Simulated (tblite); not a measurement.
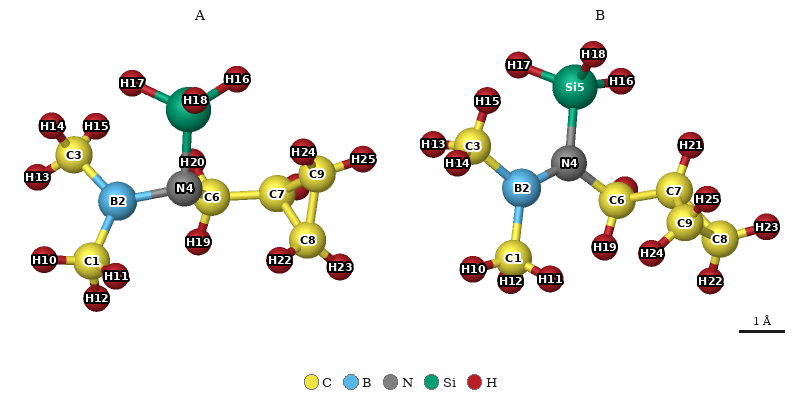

Two geometries of C6H16BNSi, drawn at one scale. One is the start of a relaxation, the other its converged end. A ball-and-stick model, seen face on.

Method: GFN2-xTB geometry optimisation, gas phase (tblite). 

Which of the two is the end point?

Answer. Structure B is the relaxed one. H24 moves most after the best rigid fit: 2.58 Å. By element the largest moves are H 2.58 Å, Si 1.81 Å, C 1.57 Å, N 1.15 Å, B 0.31 Å. Near-neighbour distances that change, for instance: B2–N4 1.546 → 1.408 Å, N4–Si5 1.821 → 1.752 Å, C9–H25 1.131 → 1.079 Å, C7–C8 1.540 → 1.499 Å. Bond angles that change, for instance: B2–N4–Si5 105.4° → 123.5°, B2–N4–C6 104.2° → 121.2°, C6–C7–C8 111.9° → 120.1°. Among other motions, torsion angles change about C6–C7 by about 95°, B2–C3 by about 50°, C1–B2 by about 30°. The energy falls by 209.2 kJ/mol in 234 geometry steps. The run took 4.1 s on 1 thread of Arm Neoverse N1, with other jobs on the host.
